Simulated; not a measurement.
**Run report: HN2Cl, molecular dynamics (part 4 of 5)**

Continued. System: HN2Cl (disordered cell, 12 atoms in the cell). Method: DFT PBE-D3(BJ), scalar-relativistic, plane waves, PAW, no spin polarisation; cutoff 420 eV, 1×1×1 k-mesh, Fermi–Dirac smearing of 0.02 eV. One setting was made poor on purpose. It belongs to a series of runs on one base structure; here: dynamics from the last frame of the run before.

Geometry of the input (Å; fractional positions):
```
6.8894  0.0000  0.0000
0.0000  6.8894  0.0000
0.0000  0.0000  6.8894
Cl 0.3626  0.7525  0.1854
H  0.2227  0.8751  0.2409
Cl 0.3166  0.2490  0.0977
H  0.1979  0.2929  -0.0461
Cl 0.0573  0.5434  0.5507
H  0.1499  0.6759  0.6479
N  0.4968  0.6227  0.7369
N  0.6233  0.5376  0.7088
N  0.7853  0.1834  0.0235
N  0.8434  0.1471  0.1654
N  0.6716  1.1085  0.5890
N  0.5452  1.0606  0.6725
```

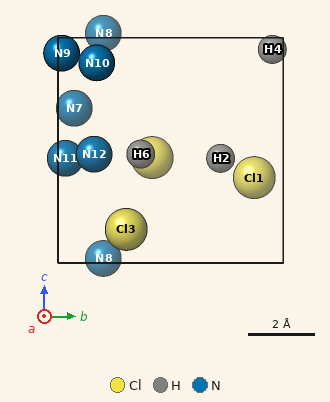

The geometry at step 122 of the log (spheres-only view of the cell of the calculation, along the a axis; atoms are numbered from 1 in the order of the input).

## Trajectory as extended XYZ, continued
```
12
Lattice="6.8894 0.0000 0.0000 0.0000 6.8894 0.0000 0.0000 0.0000 6.8894" Properties=species:S:1:pos:R:3:forces:R:3 step=92 time_fs=276.0 energy=-5591.16449 temperature=1496.4
Cl    1.2853    5.4832    2.0825   -0.7089   1.0909   0.2439
H     0.5847    6.6113    2.2690    0.6847  -1.0466  -0.2727
Cl    2.3168    1.6071    0.3274   -0.3017   0.5835  -2.4958
H     2.0710    1.8406   -1.0580    0.4137  -0.3884   2.6634
Cl    0.6760    2.4404    3.7330   -0.5401   0.4687   0.0680
H    -0.3347    3.2818    3.8750    0.6814  -0.5508  -0.0146
N     4.6160    4.5625    5.3587    2.3251 -26.8775 -15.8468
N     4.5456    5.3949    5.8476   -2.3535  26.6921  15.8167
N     5.9874    0.7643    0.2533    0.2715  -3.6132   3.2839
N     5.9280    1.5702   -0.4479   -0.3146   3.6598  -3.0472
N     4.6217    7.9304    3.6157   -0.0501  -0.0643  -0.0744
N     3.8682    7.9491    4.4195   -0.1074   0.0457  -0.3242
12
Lattice="6.8894 0.0000 0.0000 0.0000 6.8894 0.0000 0.0000 0.0000 6.8894" Properties=species:S:1:pos:R:3:forces:R:3 step=95 time_fs=285.0 energy=-5591.91426 temperature=2052.3
Cl    1.2274    5.5075    2.1591    0.4279  -1.2403   0.0901
H     0.7936    6.6776    2.0978   -0.4249   1.3029  -0.1355
Cl    2.3734    1.6216    0.3872    1.5666   0.2786   3.5858
H     1.9011    1.5692   -0.7076   -1.4633  -0.1278  -3.4733
Cl    0.6817    2.5037    3.7041   -0.1800  -0.0244   0.0344
H    -0.5623    2.8387    3.8716    0.2940  -0.0146   0.0160
N     4.6959    4.4147    5.3491   -1.6878  10.5457   5.4796
N     4.5195    5.4995    5.9197    1.5541 -10.7988  -5.5453
N     5.9724    0.6781    0.1124    0.0196   3.7067  -2.4937
N     5.9450    1.5904   -0.5655    0.0996  -3.6166   2.8149
N     4.5113    7.8403    3.4842   -1.8873   0.4537   3.0781
N     3.9386    7.9828    4.4496    1.6816  -0.4651  -3.4511
12
Lattice="6.8894 0.0000 0.0000 0.0000 6.8894 0.0000 0.0000 0.0000 6.8894" Properties=species:S:1:pos:R:3:forces:R:3 step=98 time_fs=294.0 energy=-5591.69073 temperature=2288.3
Cl    1.1689    5.5283    2.2377   -0.2871   1.7069  -0.4529
H     1.0060    6.8365    1.8836    0.3516  -1.6073   0.3892
Cl    2.4407    1.6406    0.4660   -1.7360  -0.7008  -2.1455
H     1.5919    1.2788   -0.6386    1.8529   0.8199   2.1782
Cl    0.6797    2.5685    3.6763   -0.7202  -0.2209   0.1619
H    -0.6077    2.3605    3.8687    0.8376   0.2086  -0.1033
N     4.7800    4.3783    5.4082   -2.9681  11.0550   5.0739
N     4.4830    5.4786    5.9200    2.7733 -11.3010  -5.1532
N     5.9615    0.6327   -0.0498    0.1867   1.5821  -0.6821
N     5.9634    1.5739   -0.6462   -0.0100  -1.5122   1.1038
N     4.3688    7.7572    3.4019    0.4873  -0.3774  -1.5603
N     4.0293    8.0081    4.4087   -0.7680   0.3471   1.1902
12
Lattice="6.8894 0.0000 0.0000 0.0000 6.8894 0.0000 0.0000 0.0000 6.8894" Properties=species:S:1:pos:R:3:forces:R:3 step=102 time_fs=306.0 energy=-5591.54286 temperature=2065.2
Cl    1.0840    5.5813    2.3374    0.1199   0.5796  -0.4071
H     1.4346    6.6675    1.6752   -0.0221  -0.4483   0.4361
Cl    2.5144    1.6619    0.5490   -1.0691  -0.7199  -0.6677
H     1.5369    1.0316   -0.1261    1.1119   0.7700   0.5542
Cl    0.6613    2.6499    3.6424   -0.3406  -0.3943   0.0545
H    -0.3252    1.8135    3.8262    0.4377   0.3974  -0.0984
N     4.8347    4.4576    5.5282    9.9276 -23.3603  -9.5713
N     4.4761    5.3018    5.8731  -10.1291  23.1672   9.4960
N     5.9650    0.5787   -0.2416    0.2195  -0.9321   0.7609
N     5.9874    1.5504   -0.7440    0.0685   0.9858  -0.2270
N     4.1792    7.6521    3.3015    0.1932  -1.2240  -3.1686
N     4.1242    8.0326    4.3113   -0.5173   1.1788   2.8386
12
Lattice="6.8894 0.0000 0.0000 0.0000 6.8894 0.0000 0.0000 0.0000 6.8894" Properties=species:S:1:pos:R:3:forces:R:3 step=105 time_fs=315.0 energy=-5590.14513 temperature=2106.3
Cl    1.0231    5.6307    2.4047    0.1631   0.2845  -0.3269
H     1.7386    6.4372    1.6681   -0.0649  -0.1402   0.3421
Cl    2.5645    1.6722    0.6138    0.8189   0.5706   0.2833
H     1.6145    0.9723    0.1851   -0.8583  -0.4758  -0.5351
Cl    0.6405    2.7027    3.6180   -0.0827  -0.3238   0.0154
H     0.0545    1.5545    3.7561    0.1487   0.2471  -0.0515
N     4.9769    4.2668    5.5115   -6.9019  12.7496   4.7210
N     4.3555    5.4059    5.9402    6.6498 -12.8859  -4.7768
N     5.9854    0.5453   -0.3688    0.2228  -3.8371   1.9533
N     6.0084    1.5286   -0.8013    0.1708   3.8756  -1.3652
N     4.0349    7.5701    3.2256    0.2001   0.2990   0.8578
N     4.1759    8.0508    4.2152   -0.4666  -0.3634  -1.1174
12
Lattice="6.8894 0.0000 0.0000 0.0000 6.8894 0.0000 0.0000 0.0000 6.8894" Properties=species:S:1:pos:R:3:forces:R:3 step=108 time_fs=324.0 energy=-5583.92761 temperature=22940.8
Cl    0.9634    5.6892    2.4651    1.1254   0.6513  -0.9581
H     2.0555    6.1136    1.7950   -1.0549  -0.4121   0.8299
Cl    2.6244    1.6898    0.6786   -2.2990  -1.7117  -0.8168
H     1.5130    0.8200    0.4138    2.2008   1.8446   0.5103
Cl    0.6159    2.7462    3.5943   -0.0281  -0.9379   0.0936
H     0.5259    1.4343    3.6590    0.0531   0.7715  -0.0279
N     5.1884    4.0985    5.5145   -6.4504   8.7636   2.9045
N     4.1522    5.4791    5.9848    6.2972  -8.7729  -2.9326
N     6.0222    0.4729   -0.4684    0.3190   4.4280  -1.4717
N     6.0345    1.5473   -0.8556   -0.0305  -4.4923   1.9693
N     3.8898    7.4866    3.1707    1.0713   1.4653   2.7678
N     4.2130    8.0660    4.0826   -1.2039  -1.5972  -2.8684
12
Lattice="6.8894 0.0000 0.0000 0.0000 6.8894 0.0000 0.0000 0.0000 6.8894" Properties=species:S:1:pos:R:3:forces:R:3 step=112 time_fs=336.0 energy=-5579.26731 temperature=18251.1
Cl    0.9059    5.7797    2.5253   -0.7063   0.4232  -0.1232
H     2.1299    5.6020    2.2271    0.6756  -0.0704  -0.2100
Cl    2.6843    1.7014    0.7509    0.2858  -0.3566  -0.8809
H     1.6729    0.8979    0.7683   -0.2969  -0.2569   0.0351
Cl    0.5850    2.7805    3.5637    1.2096  -0.5913  -0.8909
H     1.1494    1.5957    3.5336   -0.3193   0.2677   0.1937
N     6.1371    2.8669    5.1808   -0.8572  -4.9776   4.3617
N     3.2106    6.5548    6.3971   -0.0291   0.8433   0.6624
N     6.0827    0.4081   -0.6086   -0.0795   3.8662  -0.8928
N     6.0692    1.5673   -0.8917    0.1213   1.2179  -2.3572
N     3.7209    7.3786    3.1404    1.1139   1.0234   1.4492
N     4.2285    8.0688    3.8575   -1.1180  -1.3888  -1.3472
12
Lattice="6.8894 0.0000 0.0000 0.0000 6.8894 0.0000 0.0000 0.0000 6.8894" Properties=species:S:1:pos:R:3:forces:R:3 step=115 time_fs=345.0 energy=-5576.79674 temperature=14962.7
Cl    0.8699    5.8529    2.5598    0.9861  -0.2209  -0.2601
H     2.0707    5.2547    2.5650   -1.2060   0.6437  -0.0444
Cl    2.7375    1.7112    0.7869    2.1652   5.8248   2.6984
H     1.6022    0.7268    0.9813    0.7855  -2.3077  -2.5991
Cl    0.5991    2.7910    3.5076    1.7413   3.1819  -4.6599
H     1.5001    1.8616    3.4689   -0.2363  -0.0629   0.3773
N     6.7607    1.9343    5.0860    6.1876   4.6629  -5.0462
N     2.5384    7.3572    6.7228   -3.1593  -3.5976  -0.6995
N     6.1047    0.4170   -0.6898   -2.9752  -2.6730   4.5627
N     6.0942    1.5848   -0.9696   -4.5739  -5.3020   5.3111
N     3.6275    7.3072    3.1450   -1.6577  -2.5961  -1.5343
N     4.2123    8.0433    3.6748    1.9426   2.4470   1.8939
12
Lattice="6.8894 0.0000 0.0000 0.0000 6.8894 0.0000 0.0000 0.0000 6.8894" Properties=species:S:1:pos:R:3:forces:R:3 step=119 time_fs=357.0 energy=-5580.15001 temperature=14890.6
Cl    0.8373    5.9479    2.5917    0.6478  -0.9233   0.0223
H     1.6645    4.9617    3.0039   -0.9217   1.0973  -0.4541
Cl    2.8971    1.9059    0.9296   -1.3107  -0.7364  -2.1166
H     1.5828   -0.4201    0.3375   -0.1746   3.8869  -0.6993
Cl    0.6708    2.8484    3.3367    0.6698  -0.6029   0.6075
H     1.8534    2.2347    3.4247   -0.6522   0.2434  -0.1668
N     7.7307    1.0681    4.8276    1.2957   0.7060   1.1738
N     1.4329    8.0362    6.9573    0.8550  -2.7316   0.5788
N     6.0151    0.2249   -0.5637   -1.3565   6.7795  -1.4023
N     5.9379    1.3746   -0.8540    0.3255  -7.4291   1.8354
N     3.5377    7.2039    3.1650   -1.4429  -2.6722  -0.5077
N     4.1912    8.0112    3.4632    2.0647   2.3824   1.1290
12
Lattice="6.8894 0.0000 0.0000 0.0000 6.8894 0.0000 0.0000 0.0000 6.8894" Properties=species:S:1:pos:R:3:forces:R:3 step=122 time_fs=366.0 energy=-5577.00344 temperature=10772.6
Cl    0.8170    6.0060    2.6120   -0.5238   1.5862  -0.1809
H     1.2422    4.9744    3.2010    0.2820  -1.0778   0.4790
Cl    3.0219    2.0868    1.0283   -1.7335  -0.0566  -1.4250
H     1.3141   -0.3325   -0.3555   -0.4843   2.6182  -0.9001
Cl    0.7279    2.8816    3.2257   -0.6700   0.0354   0.4311
H     1.9544    2.5321    3.3302    0.4178  -0.1797  -0.1176
N     8.4490    0.4964    4.7345   -0.7318  -0.4469   2.4687
N     0.6640    8.2760    7.0284    3.6173  -1.8420  -1.2100
N     5.9095    0.1100   -0.4690   -0.6831  -0.2248  -0.1000
N     5.8084    1.1846   -0.7659   -0.3539  -0.0585  -0.1294
N     3.5011    7.1112    3.2028    2.4252   2.0891   0.7823
N     4.1896    7.9946    3.3295   -1.5619  -2.4426  -0.0982
12
Lattice="6.8894 0.0000 0.0000 0.0000 6.8894 0.0000 0.0000 0.0000 6.8894" Properties=species:S:1:pos:R:3:forces:R:3 step=125 time_fs=375.0 energy=-5576.80268 temperature=9270.2
Cl    0.7960    6.0757    2.6367    0.2682  -0.7013   1.4768
H     0.8234    4.8839    3.3846   -0.1033   1.0135  -1.1076
Cl    3.1037    2.2539    1.0896   -0.1428   0.3569  -0.6792
H     1.0062    0.6350   -1.3025    2.2155  -0.1843  -0.8373
Cl    0.7741    2.9091    3.1340    0.2183  -0.0746   0.7214
H     2.0907    2.7726    3.1852   -0.5250   0.0304  -0.3199
N     9.0661   -0.0342    4.7744   -3.2225   0.4857   1.2599
N     0.1039    8.3783    7.0173   -0.3321  -2.2431  -1.5407
N     5.7912   -0.0522   -0.3634    0.5845   1.6402   0.3580
N     5.6687    1.0673   -0.6975    0.1267  -0.3021   0.2543
N     3.5274    7.0402    3.2657    0.8016   0.5236   0.4278
N     4.1781    7.9439    3.2087    0.1109  -0.5450  -0.0135
12
Lattice="6.8894 0.0000 0.0000 0.0000 6.8894 0.0000 0.0000 0.0000 6.8894" Properties=species:S:1:pos:R:3:forces:R:3 step=129 time_fs=387.0 energy=-5576.00100 temperature=7728.7
Cl    0.7718    6.1536    2.6969    0.2614   1.1897  -0.9891
H     0.2625    5.1372    3.2035   -0.6603  -0.9480   0.6817
Cl    3.2007    2.4723    1.1452   -0.0819   0.4794   0.2466
H     1.6025    1.6492   -2.8601   -0.9924   0.7743  -0.5515
Cl    0.8296    2.9343    3.0462    0.6777  -2.1844   2.1558
H     2.1637    3.0702    2.7961    0.6469   0.0217  -1.4522
N     9.6458   -0.6184    4.8686    0.8447   1.7567  -2.8596
N    -0.5758    8.3475    6.9225    1.5447  -1.6342   2.2616
N     5.7130   -0.2422   -0.1644    1.2649   2.0542   0.7079
N     5.4467    1.0035   -0.6673   -2.8535  -0.4110  -3.1403
N     3.5863    6.9704    3.4133   -1.8114  -1.4053   3.4888
N     4.1793    7.8437    3.0676    1.1591   0.3069  -0.5497
12
Lattice="6.8894 0.0000 0.0000 0.0000 6.8894 0.0000 0.0000 0.0000 6.8894" Properties=species:S:1:pos:R:3:forces:R:3 step=132 time_fs=396.0 energy=-5579.52295 temperature=9179.3
Cl    0.7480    6.2146    2.7299   -1.0683  -0.7267   0.2305
H    -0.1732    5.3356    3.1231    0.8292   0.9020  -0.3653
Cl    3.2650    2.6424    1.1905    2.9729  -1.6476  -3.3853
H     1.9286    2.3766   -4.0901    2.3927  -2.1130   0.0725
Cl    0.8756    2.9144    3.0249   -3.6159   1.2805   1.4424
H     2.5337    3.2621    1.9006   -1.9978   2.7530   1.6315
N    10.0885   -0.9105    4.7640    1.5821   4.4530  -5.2696
N    -0.9837    8.2370    6.9526   -0.7811  -2.3722  -0.7871
N     5.7274   -0.3604    0.0378   -0.6875   3.8050  -0.9948
N     5.1442    1.0266   -0.8188    1.5708  -1.3658   1.7422
N     3.5838    6.9146    3.6982    1.5181  -0.9417   2.1715
N     4.1787    7.7018    2.9795   -2.7152  -4.0264   3.5115
12
Lattice="6.8894 0.0000 0.0000 0.0000 6.8894 0.0000 0.0000 0.0000 6.8894" Properties=species:S:1:pos:R:3:forces:R:3 step=136 time_fs=408.0 energy=-5576.01380 temperature=7530.5
Cl    0.7016    6.2815    2.7720   -1.3198  -0.5739  -0.3202
H    -0.5804    5.8546    2.9166    1.5896   0.2464  -0.2738
Cl    3.4314    2.8077    1.1783    0.1728   1.1516  -0.6928
H     2.1703    2.7587   -5.1599   -0.6273  -0.1068   0.9266
Cl    0.9081    2.8923    3.0182    0.0098  -0.1245  -0.0410
H     2.0267    5.0213    1.0887    0.0534  -0.5033   0.4334
N    10.7126   -1.1552    4.4295   -1.2318  -1.8229   4.0286
N    -1.4938    7.9519    7.0061    1.6353   1.1131   3.0519
N     5.6849   -0.2206    0.2092   -0.4973   0.1718  -0.9494
N     4.8257    0.9175   -0.9361   -0.7970  -1.1318  -1.5989
N     3.7083    6.8730    4.0781    1.2300  -3.8862  -0.8249
N     4.0119    7.3285    3.0680   -0.2176   5.4665  -3.7394
12
Lattice="6.8894 0.0000 0.0000 0.0000 6.8894 0.0000 0.0000 0.0000 6.8894" Properties=species:S:1:pos:R:3:forces:R:3 step=139 time_fs=417.0 energy=-5574.50611 temperature=5976.8
Cl    0.6570    6.3267    2.7924    1.6990   0.1292  -0.5403
H    -0.5883    6.1826    2.7153   -1.2644  -0.3657  -0.2458
Cl    3.5596    2.9443    1.1451   -1.6612   0.3203  -0.1200
H     2.0106    2.9365   -5.4100    1.3523  -0.1214   0.9641
Cl    0.9395    2.8731    3.0072    0.3640   0.0447  -0.7853
H     1.5328    6.2536    0.7580   -0.6696   0.1425   0.8463
N    11.0893   -1.5130    4.4463   -0.7180   5.1459   1.1571
N    -1.8107    7.8119    7.1517   -1.1630   1.9871  -0.9397
N     5.6348   -0.1056    0.2784    1.3744  -2.4342   0.0787
N     4.5927    0.7683   -1.0428    0.2835   0.4831   1.7137
N     3.9051    6.8008    4.1483    1.0015  -5.7552  -6.6620
N     3.8422    7.2712    3.0457   -0.5984   0.4236   4.5333
12
Lattice="6.8894 0.0000 0.0000 0.0000 6.8894 0.0000 0.0000 0.0000 6.8894" Properties=species:S:1:pos:R:3:forces:R:3 step=142 time_fs=426.0 energy=-5577.19325 temperature=7313.5
Cl    0.6276    6.3714    2.7967   -1.1660   0.3816  -1.0738
H    -0.6758    6.4041    2.4712    1.2300  -0.1685   0.3330
Cl    3.6501    3.0840    1.1107   -0.9165   0.4216   0.0677
H     2.3067    3.0650   -5.3135    0.6350  -0.1520   0.4645
Cl    0.9764    2.8550    2.9823    0.2485  -0.0087  -0.5236
H     0.8187    7.4536    0.7494   -1.0082  -0.4677   0.7926
N    11.4060   -1.5885    4.5226   -1.0705   5.3443  -1.5022
N    -2.1342    7.7379    7.2402    1.5308  -2.8175  -3.6455
N     5.6200   -0.0781    0.3480   -1.7388   2.4500  -0.2132
N     4.3820    0.6450   -1.0552    1.2643   0.0785   4.4301
N     4.1409    6.4171    3.9412   -1.1720  -2.0926  -2.1438
N     3.6634    7.2566    3.1919    2.1635  -2.9690   3.0141
12
Lattice="6.8894 0.0000 0.0000 0.0000 6.8894 0.0000 0.0000 0.0000 6.8894" Properties=species:S:1:pos:R:3:forces:R:3 step=146 time_fs=438.0 energy=-5576.59849 temperature=6197.7
Cl    0.5818    6.4347    2.7816   -0.4416  -0.1290  -0.0570
H    -0.5902    6.6118    2.1898    0.5614  -0.0569  -0.0247
Cl    3.7534    3.2762    1.0593   -0.6262   0.1781   0.9562
H     2.7571    3.1255   -4.7943    0.2943  -0.1237  -0.9175
Cl    1.0283    2.8279    2.9296   -0.0681  -0.1438  -0.5499
H    -0.6191    8.7312    1.1594   -0.1512  -1.3976  -0.1337
N    11.7746   -1.3880    4.5543    0.2797  -1.4733  -2.8193
N    -2.5132    7.5163    7.1421   -0.7904   1.9758   8.4176
N     5.5802    0.0850    0.4417    3.6359   0.9624   1.6484
N     4.1855    0.4829   -0.8202   -2.2087  -1.5959  -9.7689
N     4.2983    5.9037    3.5090   -1.4686   4.6768   6.4111
N     3.6060    6.9895    3.5708    0.9834  -2.8729  -3.1622
12
Lattice="6.8894 0.0000 0.0000 0.0000 6.8894 0.0000 0.0000 0.0000 6.8894" Properties=species:S:1:pos:R:3:forces:R:3 step=149 time_fs=447.0 energy=-5575.83768 temperature=5279.3
Cl    0.5483    6.4780    2.7709   -0.2657  -0.1633  -0.0139
H    -0.5046    6.7360    1.9312    0.0247  -0.0938  -0.2654
Cl    3.8296    3.4179    1.0351    1.3907  -1.6225   1.7637
H     2.9546    3.1016   -4.5965   -1.1655  -0.0709  -0.7730
Cl    1.0679    2.8041    2.8782    1.6591   0.3575  -0.2496
H    -1.8420    9.2141    1.4297   -1.3883   1.0439  -1.0774
N    12.0727   -1.3089    4.4788    0.9000  -1.2650  -0.4498
N    -2.8293    7.4174    7.2637    2.7965  -1.9256  -5.7263
N     5.6895    0.2573    0.5706   -3.1288   1.4314  -0.3779
N     3.9951    0.3082   -0.8865    0.6317   0.5240   6.2836
N     4.2998    5.7884    3.4486    4.6691  -3.4928   1.9045
N     3.6302    6.6356    3.7109   -6.1233   5.2770  -1.0185
12
Lattice="6.8894 0.0000 0.0000 0.0000 6.8894 0.0000 0.0000 0.0000 6.8894" Properties=species:S:1:pos:R:3:forces:R:3 step=153 time_fs=459.0 energy=-5577.60646 temperature=8251.6
Cl    0.5013    6.5289    2.7574    0.4214  -0.3110   0.4243
H    -0.5332    6.8279    1.4111   -1.7142  -0.3167  -0.9191
Cl    3.9111    3.6559    1.0082   -0.0030  -1.6786   0.9656
H     2.2923    3.0735   -4.6077    1.2885   0.5841  -0.7691
Cl    1.1788    2.7849    2.8006   -1.2312  -0.4097   0.8065
H    -3.0532    8.4422    2.0224    0.7757   1.4905  -0.9739
N    12.4689   -1.3165    4.2600   -1.4396  -0.7986  -1.9047
N    -3.0681    7.2068    7.2148    0.2465   0.1376   2.7396
N     5.6808    0.5786    0.7266    0.7610   0.8917   1.7140
N     3.7792    0.0792   -0.7376   -0.3327  -0.8166  -3.1524
N     4.5183    5.6438    3.6820   -2.2148   4.6787   2.3486
N     3.3844    6.3248    3.7298    3.4422  -3.4513  -1.2795
```

The PBE-D3(BJ) dynamics run behind this (12 atoms in its input) took 8.9 min of wall time on one thread of Arm Neoverse V1. The command was `dft run input.yaml --threads 1 --pin off --max-ram 3072MiB --backend cpu --events-out ev --progress --plain --runs-dir out`. The host was shared, so the time is rough. The program was a development build.
